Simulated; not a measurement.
# Ti2NCl2 MXene bilayer, AA: dipole of the cell against applied field, fitted and tested on a withheld row

System: Ti2NCl2 MXene bilayer, AA, 4 Cl, 4 Ti and 2 N in the cell. Cell as run: a = 3.199, b = 3.199, c = 31.815 Å, angles 90.0, 90.0, 120.0°, 10 atoms. From the study “Ti2NCl2 MXene bilayer (AA) in a perpendicular field”.

Method: plane-wave DFT, PBE-D3(BJ), built-in PAW; response to a field along the normal, atoms held. The program's warnings: vacuum below Fermi and xc potential rough in thin density. There is no gap over 0.03 eV, with or without the field. The first relaxation ran with spin and lost its moment, and the later runs have none; other magnetic states were not tried.

Results; the value marked ? is withheld:

```
applied field (V/Å)  dipole of the cell (e·Å)
               -0.3                   -0.2236
               -0.1                   -0.0745
                  0                    0.0000
                0.1                         ?
                0.5                    0.3727
```

Fit the rows given and predict the dipole of the cell at applied field = 0.1 V/Å.

**Law.** In a weak field the induced dipole is proportional to the field, so the points should lie on a straight line whose intercept is the permanent dipole. In symbols, p = c0 + c1 F, with dipole of the cell in e·Å.

**Fit.** Least squares on 4 rows: the means are 0.025 for F and 0.01865 for the value; the sums about the means are Sxx = 0.3475 and Sxy = 0.259015. So c1 = Sxy/Sxx = 0.745367 and c0 = 0.01865 − c1 × 0.025 = 1.5827e-5.

| applied field (V/Å) | computed | fit | computed − fit |
| --- | --- | --- | --- |
| -0.3 | -0.2236 | -0.22359 | -0.00001 |
| -0.1 | -0.0745 | -0.07452 | 0.00002 |
| 0 | 0.0000 | 0.00002 | -0.00002 |
| 0.5 | 0.3727 | 0.37270 | 0.00000 |

The slope, 0.745 e Å²/V, is the response of the cell; times 14.40 eV Å it is a polarisability volume α of 10.7 Å³. Over the cell's area of 8.864 Å², 4πα/A = 15.2 Å, which in a slab model is d (1 − 1/ε).

**Prediction.** At applied field = 0.1 V/Å the law predicts 0.07455 e·Å. The computed value is 0.0745 e·Å, within one unit of its last digit of the prediction. The row lies between fitted rows, so this is an interpolation. The miss is of the size of the rounding of the printed values.

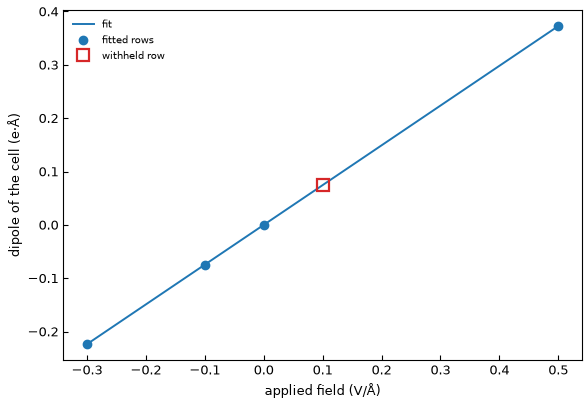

The rows, the fitted law and the withheld row.

Measured cost of this study's runs, whether or not they are used above (PBE-D3(BJ), Ti2NCl2, 10 atoms, k-mesh 18×18×1, cutoff 420 eV), all on 4 threads of Intel Xeon Platinum 8375C at 2.90GHz (Ice Lake), shared host:

| run | runs | wall time |
| --- | --- | --- |
| SCF, bands and DOS | 2 | 40 to 43 s each |
| SCF and bands | 3 | 24 to 26 s each |

[Logs are printed without paths, hosts, clocks, repeated set-up lines and the standing remarks that a program may print on its own settings, such as how far it seeks lower states.]

[Hosts, paths, dates, database ids (printed as entryN), source tags and the programs' standing remarks are cut or masked in the printed files.]

[Maps of the electrostatic potential energy from the program leave out the sawtooth potential of an applied field or a dipole correction, so their vacuum need not be flat; planar profiles and work functions include it.]
